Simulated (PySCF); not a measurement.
# CH3F3SeSi: the cost of one run

Programs: PySCF 2.14.0, with density-fitted response routines of our own. Each step states its level of theory. These are calculated values for one molecule in the gas phase, unless marked as measured. Atoms count from 0, in the outputs and in this text.

### Step 1. The molecule as given

9 atoms, charge 0, multiplicity 1; geometry from: GFN2-xTB. The atoms were then displaced at random by about 0.01 Å, so the start is not that level's minimum.

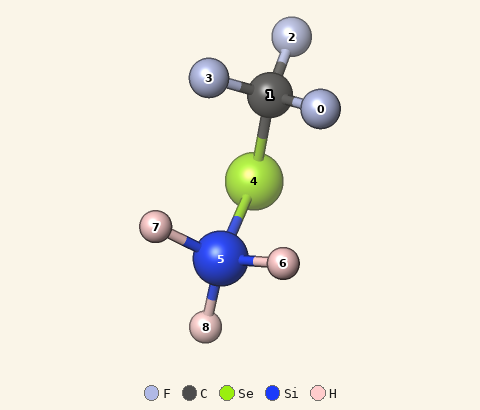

The starting geometry (fluorine light blue, carbon dark grey, selenium green, silicon blue, hydrogen pink), atoms numbered.

### Step 2. Optimising the geometry at PBE0-D3(BJ)/def2-SVP

The job: settings as JSON, then the geometry in Å.

```
{"job": {"xc": "PBE0", "basis": "def2-SVP", "d3": "d3bj", "grid": 1, "shake": 0.01, "kind": "geom"}, "charge": 0, "multiplicity": 1}
F     -0.884690     1.259740     0.744150
C     -1.454780     0.462590    -0.168680
F     -2.676370     0.927850    -0.464410
F     -1.566810    -0.715540     0.429760
Se    -0.361710     0.328930    -1.784040
Si     1.505940    -0.467180    -0.672490
H      1.921220     0.547650     0.292210
H      1.127530    -1.714610    -0.031090
H      2.447480    -0.646580    -1.748010
```

Launch:

```
> OMP_NUM_THREADS=1 python probes_run.py task.json out
```

This one command runs all jobs of the session in turn.

Q: Estimate the wall time and peak memory of this first job on 1 thread of Arm Neoverse V1, shared host.

About 35 s, with a peak of 0.52 GiB.
